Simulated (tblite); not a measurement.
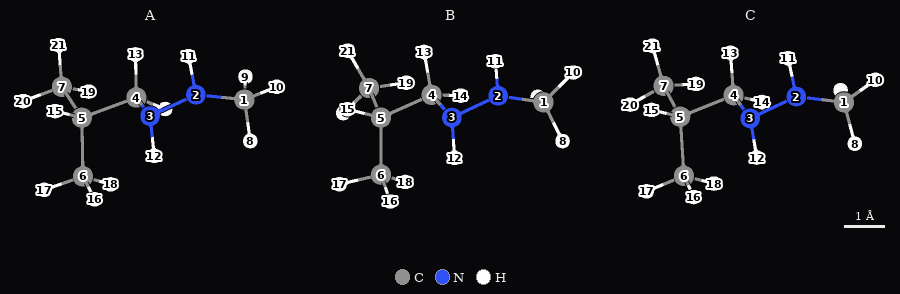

3 geometries from one relaxation of C5H14N2, in shuffled order. The picture is a ball-and-stick view, seen at a tilt.

All numbers below come from GFN2-xTB geometry optimisation, gas phase in tblite. 

Question: Put them in the order of the run, from the start to the converged end.

Answer: B, C, A. They are steps 0, 27, 93, at +63.4 kJ/mol, +6.43 kJ/mol relative to the last. Over 93 geometry steps the energy falls by 63.4 kJ/mol. The atom that moves furthest after the best rigid fit is H20 (0.69 Å). Largest moves by element: H 0.69 Å, C 0.22 Å, N 0.13 Å. Near-neighbour distances that change, for instance: N2–N3 1.367 → 1.410 Å, C1–N2 1.418 → 1.457 Å, C4–C5 1.495 → 1.532 Å, C6–H17 1.122 → 1.088 Å. Bond angles that change, for instance: N3–N2–H11 116.6° → 107.6°, C4–N3–H12 117.2° → 110.4°, C4–C5–C6 116.9° → 111.3°. Among other motions, groups turn about C1–N2 by about 40°, C5–C7 by about 25°.

Timing: the GFN2-xTB geometry optimisation behind this (21 atoms in its input) took 1.4 s of wall time on one thread of AMD EPYC, with a peak memory of 0.18 GiB. The host was shared with other jobs.
